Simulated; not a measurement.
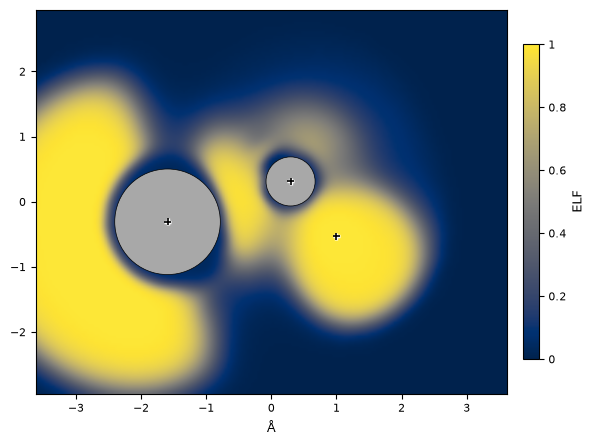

The electron localisation function on a plane through atoms (crosses mark nuclei in the plane; grey discs cover the cores).

Method: isolated molecule in a Gaussian basis; Hartree-Fock.

Candidates:
A. H7NSi2 (SMILES [SiH3]N[SiH3])
B. CH3Al (SMILES C[Al])
C. C4F6 (SMILES FC(F)(F)C#CC(F)(F)F)

Question: Which system is this?

Answer: Candidate B: CH3Al on the plane of atoms Al2, C1 and H4, which holds C, Al and H. C–Al (1.99 Å): the ELF peaks at about 1 between the atoms: a polar covalent bond. C–H (1.10 Å): the ELF climbs to about 1 towards the hydrogen, as it does in any bond to H (a covalent bond by its length).

Run times: 3 timed runs behind this (inputs of 5 to 10 atoms) took 0.66 to 13 s of wall time each, on one thread of Arm Neoverse V2. The hosts were shared, so the times are rough. The program was a development build.
